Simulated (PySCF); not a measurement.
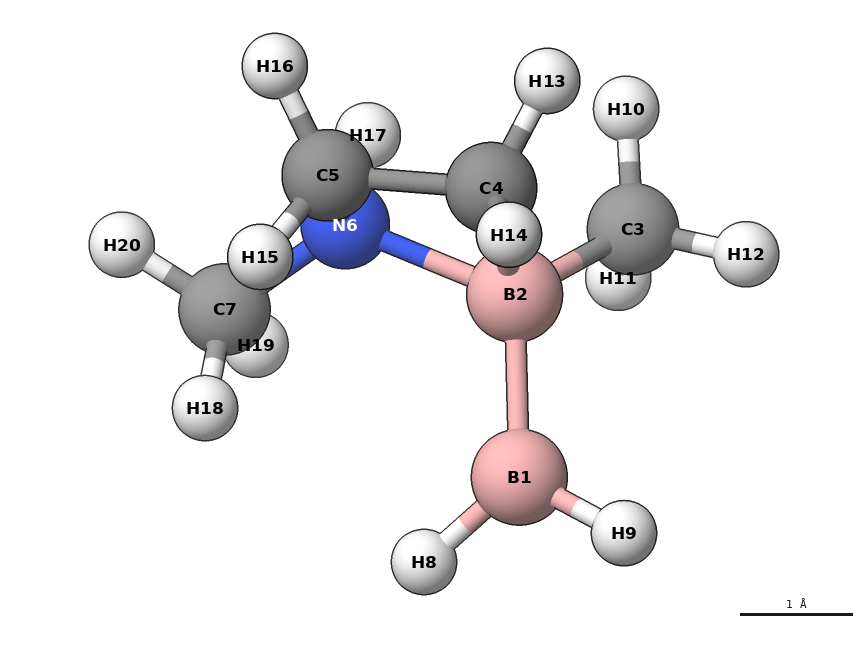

Atoms carry their numbers in the input. Computed geometry: GFN2-xTB optimisation. No frequency run is at hand to confirm it as a minimum.

> Describe the coordination of atom 5.

C5 has 4 neighbours (C4 at 1.52, N6 at 1.47, H15 at 1.09, H16 at 1.10 Å); the arrangement is tetrahedral.

> How are the neighbours of atom 3 arranged?

C3 has 4 neighbours (B2 at 1.63, H10 at 1.09, H11 at 1.09, H12 at 1.09 Å); the arrangement is tetrahedral.

> Describe the coordination of atom 1.

B1 has 3 neighbours (B2 at 1.66, H8 at 1.18, H9 at 1.18 Å); the arrangement is trigonal planar.

> Describe the coordination of atom 7.

C7 has 4 neighbours (N6 at 1.45, H18 at 1.09, H19 at 1.09, H20 at 1.09 Å); the arrangement is tetrahedral.

> Which bond is the longest?

B2–N6, 1.707 Å.

> What is the dihedral angle C4–B2–N6–C7?

138° in size, that is anticlinal.

The TDDFT CAM-B3LYP/def2-SVPD run behind this (20 atoms in its input) took 2.5 min on one thread of Intel Xeon at 2.5 GHz, with a peak memory of 1.1 GiB. The host was shared with other jobs.
